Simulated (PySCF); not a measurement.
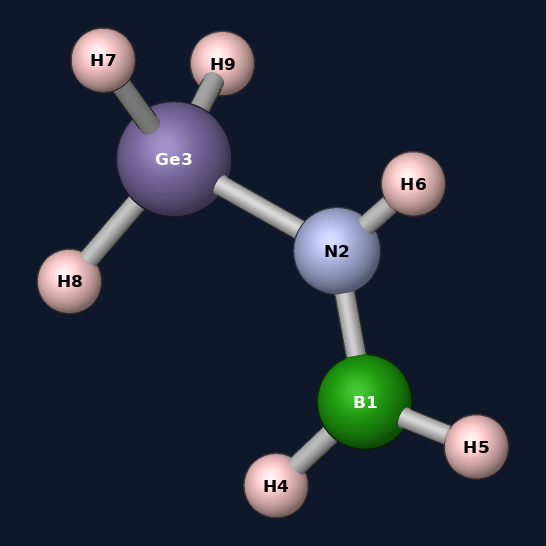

The questions are on Hirshfeld charges. The geometry was computed by an optimisation with PBE0-D3(BJ)/def2-SVP. No frequency run is at hand to confirm it as a minimum. Properties computed with PBE0/pcSseg-1 in acetone (IEF-PCM) (PySCF 2.14.0).

Q: Which atom carries the highest charge (most positive or least negative)?

A: Ge3 (0.38 e).

Q: And the lowest?

A: N2 (−0.25 e).

Give the Hirshfeld charges atom by atom.

```tsv
atom	value (e)
B1	0.08
N2	−0.25
Ge3	0.38
H4	−0.08
H5	−0.08
H6	0.14
H7	−0.07
H8	−0.06
H9	−0.07
```

Cost: the PBE0/pcSseg-1 NMR shielding run behind this (9 atoms in its input) needed 10 s on one thread of Intel Xeon at 2.7 GHz, with a peak memory of 0.53 GiB. The host was shared with other jobs.
